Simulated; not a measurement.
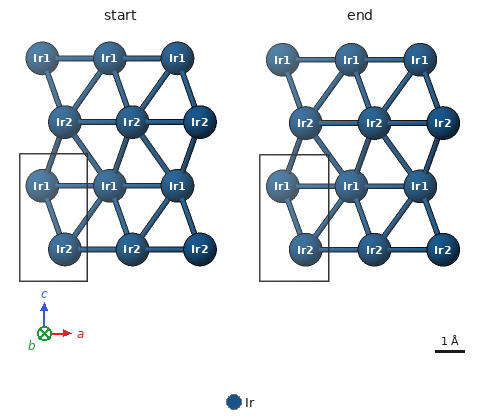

The structure of solid Ir (built on the hcp type) (coarse preliminary run) before (left) and after (right) a relaxation, at one scale.

A ball-and-stick model of the cell of the calculation, repeated 3 × 1 × 2 with one cell outlined, seen along the b axis.

Theory: DFT PBE, scalar-relativistic, plane waves, PAW. (plane-wave cutoff 600 eV; k-point mesh 8 × 8 × 4; occupations gaussian; smearing width 0.05 eV; no spin polarisation; cell and atoms relaxed; force threshold 0.03 eV/Å; at most 60 steps)

### Describe what moved and what it gained.

The energy falls by 19.8 meV per atom in 3 accepted moves (5 points after the start). All forces vanish by symmetry, so only the cell relaxes. Pressure: 10.91 GPa at the start and 0.02 GPa at the end. The line search rejected the trial step at point 1 of the run. At 1 point the geometry stayed and the basis and grid were re-selected for the new cell (energy shift of less than 0.05 meV per atom at most each time). No atom moves by more than 0.005 Å relative to the cell. Cell: a = b 2.715 → 2.764 Å (+1.8 %), c 4.435 → 4.408 Å (−0.6 %). Volume +3.0 %. Near-neighbour distances that change, for instance: Ir1–Ir1 2.715 → 2.764 Å, Ir1–Ir2 2.715 → 2.721 Å. The space group stays P6_3/mmc (No. 194).

Time and hardware: the PBE cell relaxation behind this (2 atoms in its input) needed 2.6 s of wall time on 4 threads (processor not recorded). The program was a development build.
